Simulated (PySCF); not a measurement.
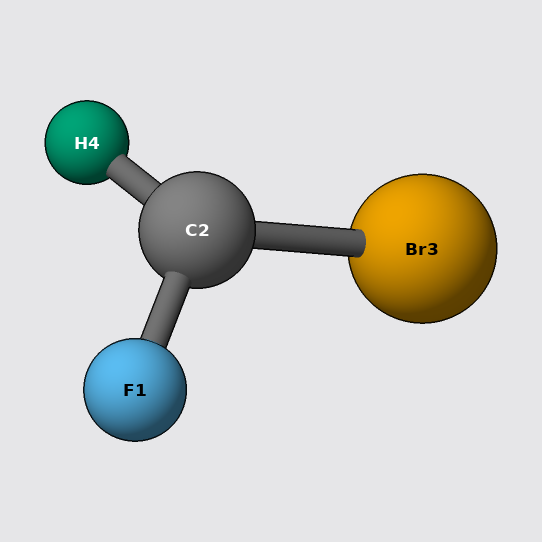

The questions are on Mulliken spin populations. The species is neutral and a spin doublet. Computed geometry: GFN2-xTB optimisation. No frequency run is at hand to confirm it as a minimum. Properties computed with UKS B3LYP, def2-TZVP-core on Br, pcH-1 on C F H, non-relativistic (PySCF 2.14.0).

Give the Mulliken spin populations atom by atom.

```json
{"atom": "F1", "value (e)": "0.07"}
{"atom": "C2", "value (e)": "0.86"}
{"atom": "Br3", "value (e)": "0.09"}
{"atom": "H4", "value (e)": "−0.02"}
```

Mulliken values depend strongly on the basis set. The geometry is semi-empirical. Around Br such bond lengths and angles can be off by a tenth of an ångström or more and by several degrees, and values that hang on the shape move with them.

Time and hardware: the PySCF run behind this (4 atoms in its input) needed 33 s of wall time on one thread of Arm Neoverse V1, with a peak memory of 0.61 GiB. The host was shared with other jobs, which can slow a run.
